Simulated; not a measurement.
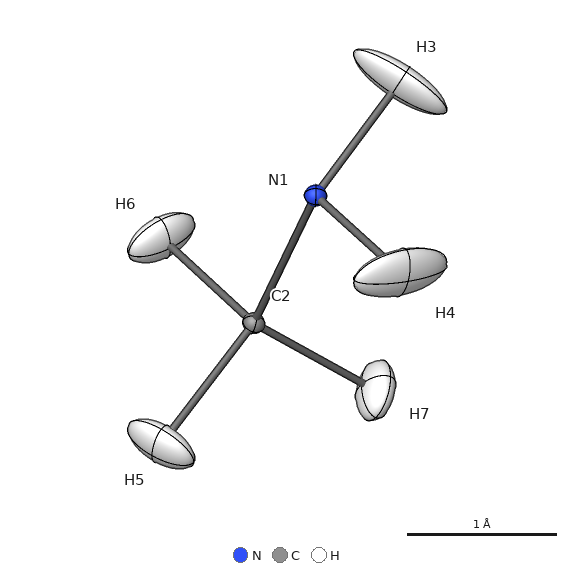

Displacement ellipsoids at the 50 % level, from the internal vibrations of the free molecule (harmonic, no overall translation or rotation; no half-axis is drawn under 0.075 Å). Vibrations computed with RKS PBE0-D4/def2-TZVP. Temperature: 600 K.

List U_eq and the three principal root-mean-square amplitudes for each kind of atom.

```tsv
atom	U_eq (Å²)	rms amplitudes (Å)
N1	0.00046	0.016, 0.020, 0.027
C2	0.00050	0.018, 0.018, 0.029
H3, H4	0.0252	0.067, 0.121, 0.238
H5, H6	0.0156	0.072, 0.115, 0.169
H7	0.0136	0.073, 0.115, 0.149
```

Run time: the PBE0-D4/def2-TZVP vibrational analysis behind this (7 atoms in its input) took 24 s on 2 threads of AMD EPYC 7R13. The host was shared, so the time is rough. The program was a development build.
